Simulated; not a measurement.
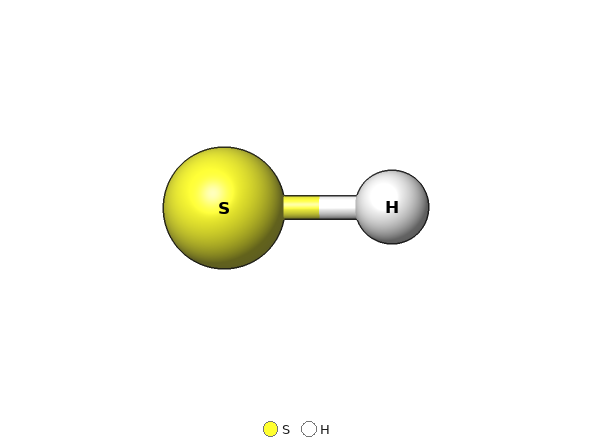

The picture shows the input geometry.

Input file:

```yaml
crystal:
  periodic: [false, false, false]
  atoms:
    - {symbol: S, position_ang: [0.574726, -0.187869, 0.295541]}
    - {symbol: H, position_ang: [-0.574726, 0.187869, -0.295541]}
basis:
  gaussian: {orbitals: "6-31G*"}
total_charge: -1
hamiltonian: {xc: {name: revPBE}, dispersion: d3bj}
md: {timestep: 0.5 fs, n_steps: 20, ensemble: nve, temperature: 300, initial_velocities: maxwell_boltzmann, seed: 883}
```

It was started with:

```sh
dft run in.yaml --threads 2 --pin off --events-out ev --progress --plain --max-ram 32768MiB --backend cpu
```

Result (its end):

```
mean field -10849.49289352 eV, -398.7115097865 hartree, gradient 2.1e-5 eV, S^2 0.000000; 1 other end points of the search recorded, 0 dependent functions left out
the calculation of the forces begins
reference -10849.49291507 eV, -398.7115105783 hartree; 9, 9 occupied and 12, 12 virtual orbitals, 206 factors
md step    20: t =    10.00 fs  T =   222.7 K  F+E_penalty+E_count = -10849.52023454 eV  E_kin = 0.009596 eV  conserved = -10849.51063859 eV  (21 SCF iters)
Total energy: -10849.52025608 eV, -398.7125153420 hartree
Atom 0 at     0.574598    -0.187827     0.295475 Å, force     0.644825    -0.210783     0.331588 eV/Å
Atom 1 at    -0.570668     0.186542    -0.293454 Å, force    -0.644825     0.210783    -0.331588 eV/Å
Dipole moment:    -0.181316     0.059269    -0.093238 e Å
```

Self-consistency was reached.

The run behind this (2 atoms in its input) took 5.5 s (wall time) on 2 threads (processor not recorded). The program was a development build.
